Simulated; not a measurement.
# TiC/GaN/TaC: conductance against the thickness of the layer, part 6 of 6

How fast does the current through TiC/GaN/TaC fall with each added layer? The lower electrode is TiC rock salt(111), the upper one TaC rock salt(111); the barrier is GaN wurtzite(0001) (whole bilayers). In the first transport cell, after relaxation, the nearest pair of electrode and barrier is C–N at 3.14 Å, at a slant, too long for a bond, at the lower face and C–Ga at 2.52 Å, at a slant, at the upper one. A gap without bonds adds to the barrier. All share a net of side 3.062 Å, which strains the lower electrode by +0.0 %, the upper one by -3.3 % and the barrier by -4.9 %, against typed lattice constants near PBE's. The first steps treat the bulk electrodes alone.

PBE DFT, plane waves, PAW files (the session's first sound run).

So far. Step 9 (Conductance, atomic planes in the barrier 16, gap …): G = 2.2e12 S/m² (1/G = 0.448 Ω µm²), 0.20 times the step before of this kind. The largest error estimate is 39 %, from the mesh across the current. In the worse lead the potential repeats within 24.2 meV, which the program lets pass, though it still puts 29 % of error on the junction's conductance through them. Step 11 (Fit against thickness): From the end points alone, β = ln(1.26e+14 / 2.23e+12) / 16.07 Å = 4.04 / 16.07 Å = 0.25 Å⁻¹.

## (12) The same cell, other settings, 38 atoms: scf.algorithm = "density_mixing"

This step: PBE DFT, plane waves, PAW files; ballistic transmission by layer matching between semi-infinite leads; changed: scf.algorithm = "density_mixing".

System of this step: TiC/GaN/TaC. The cell holds 38 atoms: 16 C, 7 Ti, 4 N, 4 Ga and 7 Ta. Cell: a = 3.062 Å, b = 3.062 Å, c = 62.603 Å, α = 90.0°, β = 90.0°, γ = 120.0°. Regions: left electrode, 15 atoms (8 C and 7 Ti); barrier, 8 atoms (4 N and 4 Ga); right electrode, 15 atoms (8 C and 7 Ta). Vacuum lies along c.

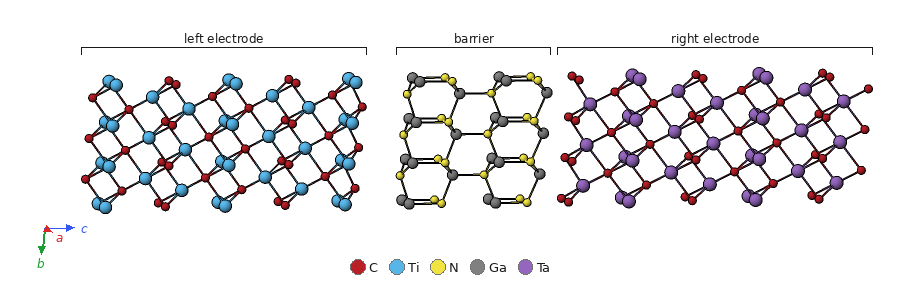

The cell of this step (carbon red, titanium blue, nitrogen yellow, gallium grey, tantalum purple). Bonds to atoms that aren't drawn are left out. 1×3×1 cells are drawn. Some periodic images of atoms are drawn too.

It is meant to test whether the numerical route changes the result or only the time. Where the input is shown as a difference, that is against the step before, not the twin.

File input.yaml:

```yaml
crystal:
  lattice:
    - [3.062, 0.0, 0.0]
    - [-1.531, 2.6517697864, 0.0]
    - [0.0, 0.0, 62.6029908949]
  atoms:
    - { symbol: C, position: [0.66666667, 0.33333333, 0.1118157439] }
    - { symbol: Ti, position: [0.0, 0.0, 0.131804399] }
    - { symbol: C, position: [0.33333333, 0.66666667, 0.1517930541] }
    - { symbol: Ti, position: [0.66666667, 0.33333333, 0.1717817092] }
    - { symbol: C, position: [0.0, 0.0, 0.1917703642] }
    - { symbol: Ti, position: [0.33333333, 0.66666667, 0.2117590193] }
    - { symbol: C, position: [0.66666667, 0.33333333, 0.2317476744] }
    - { symbol: Ti, position: [0.0, 0.0, 0.2517363294] }
    - { symbol: C, position: [0.33333333, 0.66666667, 0.2717249845] }
    - { symbol: Ti, position: [0.66666667, 0.33333333, 0.2917136396] }
    - { symbol: C, position: [0.0, 0.0, 0.3117022947] }
    - { symbol: Ti, position: [0.33333333, 0.66666667, 0.3316909497] }
    - { symbol: C, position: [0.66666667, 0.33333333, 0.3516796048] }
    - { symbol: Ti, position: [0.0, 0.0, 0.3716682599] }
    - { symbol: C, position: [0.33333333, 0.66666667, 0.385153436] }
    - { symbol: "N", position: [0.66666667, 0.33333333, 0.4266178114] }
    - { symbol: Ga, position: [0.0, 0.0, 0.4356298749] }
    - { symbol: "N", position: [0.0, 0.0, 0.4681869115] }
    - { symbol: Ga, position: [0.66666667, 0.33333333, 0.4792180489] }
    - { symbol: "N", position: [0.66666667, 0.33333333, 0.5109147157] }
    - { symbol: Ga, position: [0.0, 0.0, 0.52223399] }
    - { symbol: "N", position: [0.0, 0.0, 0.5537717869] }
    - { symbol: Ga, position: [0.66666667, 0.33333333, 0.56644778] }
    - { symbol: C, position: [0.0, 0.0, 0.5951906269] }
    - { symbol: Ta, position: [0.33333333, 0.66666667, 0.6133469765] }
    - { symbol: C, position: [0.66666667, 0.33333333, 0.6344883057] }
    - { symbol: Ta, position: [0.0, 0.0, 0.6556296349] }
    - { symbol: C, position: [0.33333333, 0.66666667, 0.6767709641] }
    - { symbol: Ta, position: [0.66666667, 0.33333333, 0.6979122933] }
    - { symbol: C, position: [0.0, 0.0, 0.7190536225] }
    - { symbol: Ta, position: [0.33333333, 0.66666667, 0.7401949517] }
    - { symbol: C, position: [0.66666667, 0.33333333, 0.7613362809] }
    - { symbol: Ta, position: [0.0, 0.0, 0.7824776101] }
    - { symbol: C, position: [0.33333333, 0.66666667, 0.8036189393] }
    - { symbol: Ta, position: [0.66666667, 0.33333333, 0.8247602685] }
    - { symbol: C, position: [0.0, 0.0, 0.8459015977] }
    - { symbol: Ta, position: [0.33333333, 0.66666667, 0.8670429269] }
    - { symbol: C, position: [0.66666667, 0.33333333, 0.8881842561] }
kpoints:
  mp_grid: { grid: [12, 12, 1] }
scf:
  occupations: { method: fermi_dirac, width: 0.1 }
  max_iter: 150
  algorithm: density_mixing
hamiltonian:
  xc: pbe
output:
  transmission:
    kmesh: [12, 12]
    e_range: [-4, 2]
    de: 0.1
    leads: [[6, 8], [30, 32]]
  dos: { projected: true, e_range: [-6, 5], de: 0.05 }
  write_potential: true
  write_density: true
  volumetric_format: npy
```

The run is started by

```bash
$ dft run input.yaml --threads 4 --pin off --max-ram 12288MiB --backend cpu --events-out ev --progress --plain --runs-dir out
```

Numbers of over 12 decimals in the logs are rounded to 6 here.

The log of the run:

```text
[...]
Crystal: 38 atoms, lattice volume = 508.319 Å³
Basis set: ecut = 420 eV, 9857 PW (Γ)
Bands: 194, of which v1, the nominal top of the filled ones, is band 156 counted from 1 (155 counted from 0)
Symmetry: 6 space group operations
[...]
k-points: 19 of 144 (time reversal used)
[...]
SCF iter   1: F=—  HF=-107713.324907 eV  |F-HF|=—  |Δ(HF+E_count)|=         —  Δρ=1.59e-2  dr2=2.39e2  ethr=1.77e-3  ⟨swp⟩=7.0  Hψ=16840  notcnv=0  defer=52
[...]
SCF iter  12: F=-107712.734049 eV  HF=-107712.734049 eV  |F-HF|=2.05e-8  |Δ(HF+E_count)|=   1.48e-8  Δρ=1.49e-6  dr2=2.66e-8  ethr=3.22e-11  ⟨swp⟩=12.5  Hψ=10627  notcnv=0
SCF 1 converged in 12 iterations: F = -107712.734049 eV  dr2 = 2.66e-8
[...]
transmission: 108 of 1064 steps passed
transmission: 216 of 1064 steps passed
[...]
transmission: 1064 of 1064 steps passed
[...]
SCF converged after 12 iterations
Free energy (F): -107712.734049 eV
[...]
Internal energy: -107712.220353 eV  (E = F + TS)
E sigma→0 (E₀):  -107712.477201 eV
Entropy (-TS):   -0.513696 eV (-13.518 meV/atom)
Fermi energy:    10.685896 eV
[...]
--- Band table (eV; the first three rows and the last of 19) ---
  k-point 0: bands = [... 152 lower, 11.0170, 11.0170, 11.0748, 11.0748, 11.1625, 11.1625, 11.2078, 11.2097, ... 34 higher]
  k-point 1: bands = [... 152 lower, 10.7967, 10.9006, 11.0212, 11.0214, 11.1170, 11.1522, 11.2178, 11.2732, ... 34 higher]
  k-point 2: bands = [... 152 lower, 10.5679, 10.6220, 10.6250, 10.6449, 10.8170, 10.9421, 11.1374, 11.2039, ... 34 higher]
  k-point 18: bands = [... 152 lower, 10.4355, 10.4451, 10.4541, 11.0353, 11.7738, 11.7853, 11.7936, 12.2000, ... 34 higher]
--- Transmission ---
  basis      : 73 plane waves across, 56 finite elements along
  points     : 19, standing for a mesh of 12 x 12
[...]
channels       : 3.333333e-1 a spin
[...]
slowest decay  : 0.0640 /Å at (0.3333, 0.0833)
[...]
channels       : 1.208333e0 a spin
[...]
slowest decay  : 0.3231 /Å at (0.3333, 0.3333)
  junction   : crystal 0 to crystal 1, 15.86 to 46.21 Å
    transmission   : 4.044832e-2 a spin
[...]
```

The job ended after 3.2 min (4 threads of Arm Neoverse V1, shared host; peak memory 3.5 GiB; 13 min of CPU time).

Numbers from this step:

```
free energy                                         : -107712.7340 eV
Fermi energy                                        : 10.69 eV
transmission at the Fermi level (a spin, zone mean) : 0.04045
channels of the lower lead                          : 0.3333
channels of the upper lead                          : 1.208
potential step in the lower lead                    : 24.1 meV
potential step in the upper lead                    : 14.8 meV
```

One spin. Table of transmission, zone mean by energy, zero at the Fermi level:

| energy (eV) | transmission, zone mean |
| --- | --- |
| -4.00 | 0.0774 |
| -3.60 | 0.0859 |
| -3.30 | 0.232 |
| -2.90 | 0.0595 |
| -2.70 | 0.128 |
| -2.60 | 0.0739 |
| -2.20 | 0.0892 |
| -2.10 | 0.138 |
| -1.90 | 0.0825 |
| -1.70 | 0.137 |
| -1.50 | 0.0711 |
| -1.20 | 0.137 |
| -0.80 | 0.0317 |
| -0.50 | 0.0207 |
| -0.10 | 0.0328 |
| 0.00 | 0.0404 |
| 0.20 | 0.0196 |
| 0.60 | 0.00272 |
| 0.90 | 5.4e-4 |
| 1.30 | 2.8e-4 |
| 1.60 | 3.7e-4 |
| 2.00 | 0.00142 |

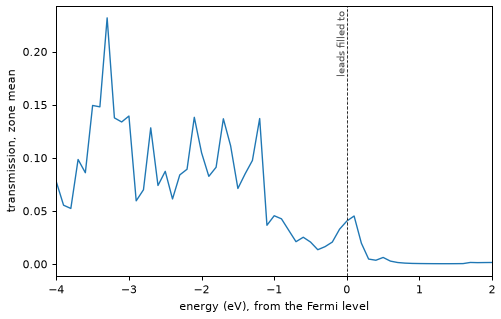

Transmission, zone mean against energy.

One spin. Table of open channels, zone mean by energy, zero at the Fermi level:

| energy (eV) | lower lead | upper lead |
| --- | --- | --- |
| -4.000 | 1.15 | 1.42 |
| -3.500 | 0.861 | 1.08 |
| -3.000 | 1.22 | 0.833 |
| -2.500 | 1.94 | 0.458 |
| -2.000 | 1.94 | 0.375 |
| -1.500 | 1.42 | 0.576 |
| -1.000 | 0.875 | 0.896 |
| -0.500 | 0.583 | 0.972 |
| 0.000 | 0.333 | 1.21 |
| 0.500 | 0.583 | 1.21 |
| 1.000 | 0.965 | 1.56 |
| 1.500 | 1.26 | 1.47 |
| 2.000 | 1.35 | 1.97 |

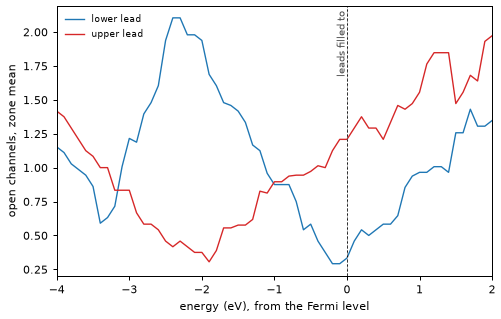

Open channels, zone mean, plotted against energy.

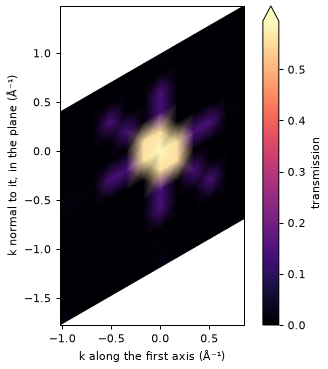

Transmission over k1 and k2. At 0.0000 eV from the Fermi level.

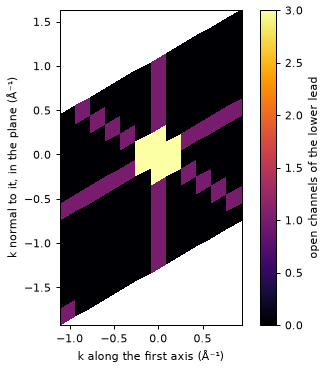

Open channels of the lower lead over k1 and k2. At 0.0000 eV from the Fermi level.

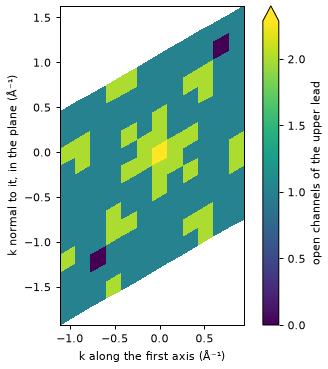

Open channels of the upper lead over k1 and k2. At 0.0000 eV from the Fermi level.

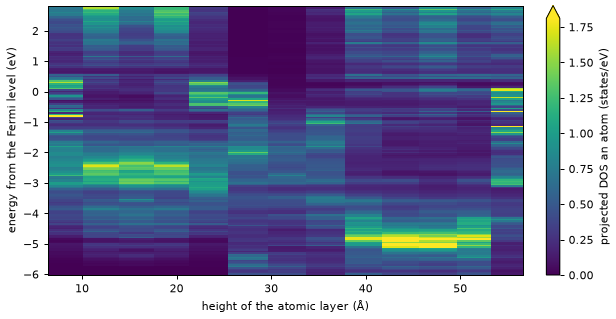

Projected DOS an atom over height of the atomic layer and energy from the Fermi level. Layers: C Ti C Ti C Ti C Ti C Ti C Ti C Ti C N Ga N Ga N Ga N Ga C Ta C Ta C Ta C Ta C Ta C Ta C Ta C; projections on atoms miss part of the total, and the computed bands can run out at the top of the range; a column is the mean of 3 neighbouring layers, the last of those left over.

The energy agrees with the twin's within 2e-6 eV and the result to the printed digits, after as many cycles: the change makes no difference here.

## (13) The same cell, other settings, 34 atoms: total_charge = -1 and crystal.symmetry = {"detect": false}

This step: PBE DFT, plane waves, PAW files; ballistic transmission by layer matching between semi-infinite leads; changed: total_charge = -1, crystal.symmetry = {"detect": false}.

System of this step: TiC/GaN/TaC. The cell holds 34 atoms: 16 C, 7 Ti, 2 N, 2 Ga and 7 Ta. Cell: a = 3.062 Å, b = 3.062 Å, c = 57.245 Å, α = 90.0°, β = 90.0°, γ = 120.0°. Regions: left electrode, 15 atoms (8 C and 7 Ti); barrier, 4 atoms (2 N and 2 Ga); right electrode, 15 atoms (8 C and 7 Ta). Vacuum lies along c. The cell carries charge −1.

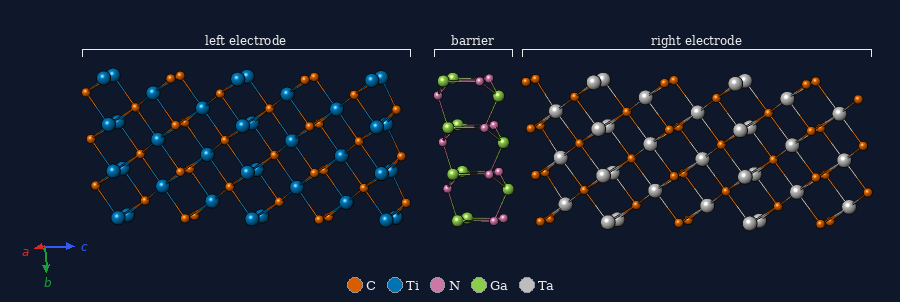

The cell of this step (carbon orange, titanium blue, nitrogen pink, gallium green, tantalum light grey). Bonds to atoms that aren't drawn are left out. 1×3×1 cells are drawn. Some periodic images of atoms are drawn too.

This run repeats an earlier one, its twin (the conductance run, 4 atomic planes between the electrodes), with two settings changed (crystal.symmetry.detect, total_charge; files written aside). It is meant to test whether the numerical route changes the result or only the time and what a charged cell does. Where the input is shown as a difference, that is against the step before, not the twin.

File input.yaml:

```yaml
crystal:
  lattice:
    - [3.062, 0.0, 0.0]
    - [-1.531, 2.6517697864, 0.0]
    - [0.0, 0.0, 57.2451217212]
  atoms:
    - { symbol: C, position: [0.66666667, 0.33333333, 0.1222811619] }
    - { symbol: Ti, position: [0.0, 0.0, 0.1441406594] }
    - { symbol: C, position: [0.33333333, 0.66666667, 0.1660001568] }
    - { symbol: Ti, position: [0.66666667, 0.33333333, 0.1878596543] }
    - { symbol: C, position: [0.0, 0.0, 0.2097191517] }
    - { symbol: Ti, position: [0.33333333, 0.66666667, 0.2315786491] }
    - { symbol: C, position: [0.66666667, 0.33333333, 0.2534381466] }
    - { symbol: Ti, position: [0.0, 0.0, 0.275297644] }
    - { symbol: C, position: [0.33333333, 0.66666667, 0.2971571414] }
    - { symbol: Ti, position: [0.66666667, 0.33333333, 0.3190166389] }
    - { symbol: C, position: [0.0, 0.0, 0.3408761363] }
    - { symbol: Ti, position: [0.33333333, 0.66666667, 0.3627356337] }
    - { symbol: C, position: [0.66666667, 0.33333333, 0.3845951312] }
    - { symbol: Ti, position: [0.0, 0.0, 0.4064546286] }
    - { symbol: C, position: [0.33333333, 0.66666667, 0.4212019526] }
    - { symbol: "N", position: [0.66666667, 0.33333333, 0.466547195] }
    - { symbol: Ga, position: [0.0, 0.0, 0.4764027444] }
    - { symbol: "N", position: [0.0, 0.0, 0.5120069637] }
    - { symbol: Ga, position: [0.66666667, 0.33333333, 0.525869369] }
    - { symbol: C, position: [0.0, 0.0, 0.5573024087] }
    - { symbol: Ta, position: [0.33333333, 0.66666667, 0.5771581057] }
    - { symbol: C, position: [0.66666667, 0.33333333, 0.600278162] }
    - { symbol: Ta, position: [0.0, 0.0, 0.6233982183] }
    - { symbol: C, position: [0.33333333, 0.66666667, 0.6465182747] }
    - { symbol: Ta, position: [0.66666667, 0.33333333, 0.669638331] }
    - { symbol: C, position: [0.0, 0.0, 0.6927583873] }
    - { symbol: Ta, position: [0.33333333, 0.66666667, 0.7158784437] }
    - { symbol: C, position: [0.66666667, 0.33333333, 0.7389985] }
    - { symbol: Ta, position: [0.0, 0.0, 0.7621185564] }
    - { symbol: C, position: [0.33333333, 0.66666667, 0.7852386127] }
    - { symbol: Ta, position: [0.66666667, 0.33333333, 0.808358669] }
    - { symbol: C, position: [0.0, 0.0, 0.8314787254] }
    - { symbol: Ta, position: [0.33333333, 0.66666667, 0.8545987817] }
    - { symbol: C, position: [0.66666667, 0.33333333, 0.8777188381] }
  symmetry: { detect: false }
kpoints:
  mp_grid: { grid: [12, 12, 1] }
scf:
  occupations: { method: fermi_dirac, width: 0.1 }
  max_iter: 150
hamiltonian:
  xc: pbe
output:
  transmission:
    kmesh: [30, 30]
    e_range: [-0.26, 0.27]
    de: 0.0375
    leads: [[6, 8], [26, 28]]
total_charge: -1
```

The log of the run:

```text
[...]
Crystal: 34 atoms, lattice volume = 464.814 Å³
Basis set: ecut = 420 eV, 9047 PW (Γ)
Bands: 172, of which v1, the nominal top of the filled ones, is band 138 counted from 1 (137 counted from 0)
Symmetry: 1 space group operations
k-points: 74 of 144 (time reversal used)
[...]
SCF iter   1: F=—  HF=-100121.926578 eV  |F-HF|=—  |Δ(HF+E_count)|=         —  Δρ=4.58e-1  dr2=3.08e5  ethr=1.77e-3  ⟨swp⟩=20.1  Hψ=137276  notcnv=0  defer=866
[...]
SCF iter  33: F=-99366.120987 eV  HF=-99366.120987 eV  |F-HF|=9.08e-9  |Δ(HF+E_count)|=   7.62e-8  Δρ=1.61e-6  dr2=3.40e-8  ethr=3.62e-11  ⟨swp⟩=22.8  Hψ=76007  notcnv=0
SCF 1 converged in 33 iterations: F = -99366.120987 eV  dr2 = 3.40e-8
[...]
transmission: 1906 of 18984 steps passed
transmission: 3804 of 18984 steps passed
[...]
transmission: 18984 of 18984 steps passed
SCF converged after 33 iterations
Free energy (F): -99366.120987 eV
[...]
Internal energy: -99365.617157 eV  (E = F + TS)
E sigma→0 (E₀):  -99365.869072 eV
Entropy (-TS):   -0.503830 eV (-14.819 meV/atom)
Fermi energy:    11.589378 eV
[...]
--- Band table (eV; the first three rows and the last of 74) ---
  k-point 0: bands = [... 134 lower, 11.6812, 11.8152, 11.8152, 11.9169, 11.9169, 11.9794, 11.9794, 12.0554, ... 30 higher]
  k-point 1: bands = [... 134 lower, 11.5718, 11.6943, 11.7240, 11.8548, 11.8875, 11.9392, 12.0017, 12.0401, ... 30 higher]
  k-point 2: bands = [... 134 lower, 11.3624, 11.4666, 11.4749, 11.4766, 11.6065, 11.7904, 11.9474, 12.0422, ... 30 higher]
  k-point 73: bands = [... 134 lower, 10.9250, 11.1065, 11.3045, 11.5280, 11.5868, 11.6003, 11.8061, 11.8819, ... 30 higher]
--- Transmission ---
  basis      : 73 plane waves across, 42 finite elements along
  points     : 452, standing for a mesh of 30 x 30
[...]
filled         : 2.4 meV over the level at which it is neutral
    channels       : 4.200000e-1 a spin
[...]
slowest decay  : 0.0409 /Å at (0.1333, 0.0000)
[...]
filled         : 23.1 meV under the level at which it is neutral
    channels       : 1.206667e0 a spin
[...]
slowest decay  : 0.1615 /Å at (0.3333, 0.3667)
  junction   : crystal 0 to crystal 1, 15.66 to 40.85 Å
    transmission   : 1.395842e-1 a spin
[...]
resistance     : 5.8297e-3 Ω µm² beyond half of each lead's own
```

The job ended after 79 min (4 threads; peak memory 4.5 GiB).

Numbers from this step:

```
free energy                                         : -99366.1210 eV
Fermi energy                                        : 11.59 eV
transmission at the Fermi level (a spin, zone mean) : 0.1396
channels of the lower lead                          : 0.42
channels of the upper lead                          : 1.207
potential step in the lower lead                    : 13.4 meV
ballistic conductance of the lower lead             : 3.90e14 S/m²
potential step in the upper lead                    : 22.8 meV
ballistic conductance of the upper lead             : 1.15e15 S/m²
junction conductance                                : 1.33e14 S/m²
error estimates by source, in the log's order       : 0, 0, 14.4, 21.5, 3.6 %
resistance-area product beyond the leads            : 0.005830 Ω um²
```

One spin. The transmission, zone mean by energy, zero at the Fermi level:

| energy (eV) | transmission, zone mean |
| --- | --- |
| -0.260 | 0.0921 |
| -0.223 | 0.107 |
| -0.185 | 0.112 |
| -0.147 | 0.145 |
| -0.110 | 0.155 |
| -0.072 | 0.156 |
| -0.035 | 0.148 |
| 0.003 | 0.140 |
| 0.040 | 0.126 |
| 0.077 | 0.133 |
| 0.115 | 0.120 |
| 0.152 | 0.116 |
| 0.190 | 0.0855 |
| 0.228 | 0.0751 |
| 0.265 | 0.0726 |

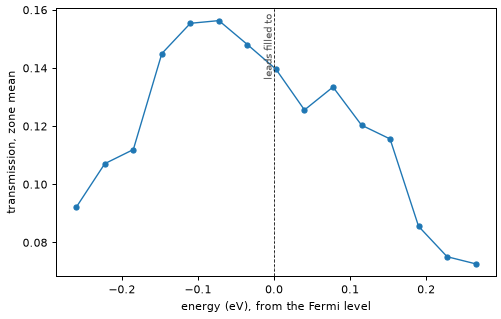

Transmission, zone mean against energy.

One spin. Open channels, zone mean against energy, zero at the Fermi level:

| energy (eV) | lower lead | upper lead |
| --- | --- | --- |
| -0.260 | 0.3 | 1.12 |
| -0.223 | 0.327 | 1.12 |
| -0.185 | 0.307 | 1.12 |
| -0.147 | 0.36 | 1.16 |
| -0.110 | 0.36 | 1.19 |
| -0.072 | 0.387 | 1.19 |
| -0.035 | 0.4 | 1.21 |
| 0.003 | 0.42 | 1.21 |
| 0.040 | 0.413 | 1.2 |
| 0.077 | 0.44 | 1.23 |
| 0.115 | 0.48 | 1.23 |
| 0.152 | 0.5 | 1.23 |
| 0.190 | 0.5 | 1.23 |
| 0.228 | 0.513 | 1.23 |
| 0.265 | 0.527 | 1.26 |

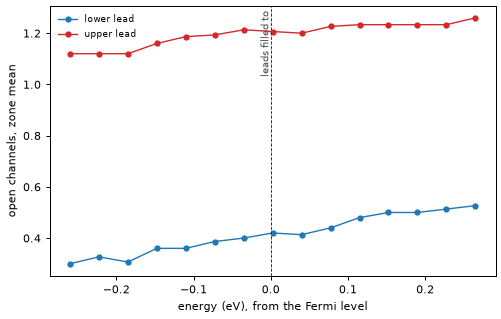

Open channels, zone mean, plotted against energy.

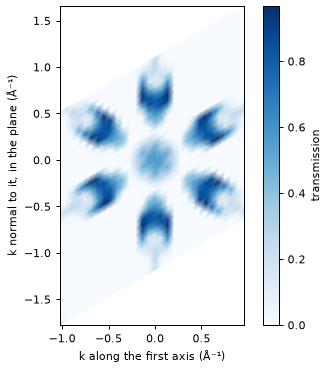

Transmission over k1 and k2. At 0.0025 eV from the Fermi level.

The conductance is 1.3e14 S/m² against 1.3e14 S/m² in the twin: a change of +5 %, at 32 times the CPU time.

## (14) Summary of results

| Item | Value |
| --- | --- |
| 1/G at 7.79 Å gap | 0.00792 Ω um² |
| 1/G at 23.9 Å gap | 0.448 Ω um² |
| decay constant β | 0.25 Å⁻¹ |

**Reading.** A fit of ln G against d gives β = 0.25 Å⁻¹, and step by step the slopes are 0.23, 0.23 and 0.30 Å⁻¹. They differ by more than a fifth, so the fit is an average; how much of this is a real bend and how much error of the runs wasn't traced. A transmission of 0.040 across 13 Å is too high for tunnelling deep in a gap, so the spacer works as a low barrier at best. The program's largest error estimate on these conductances is 62 %, from the leads' potential steps, in the run that gave 1.3e14 S/m². No spin-orbit coupling, phonons, disorder or image charges enter; the interfaces are ordered, one cell wide and lattice-matched by strain. Semilocal gaps are too small, which can bring a band edge of the barrier nearer to the Fermi level than it is.

[Logs are printed without paths, hosts, clocks, repeated set-up lines and the standing remarks that a program may print on its own settings, such as how far it seeks lower states.]

[Hosts, paths, dates, database ids (printed as entryN), source tags and the programs' standing remarks are cut or masked in the printed files.]
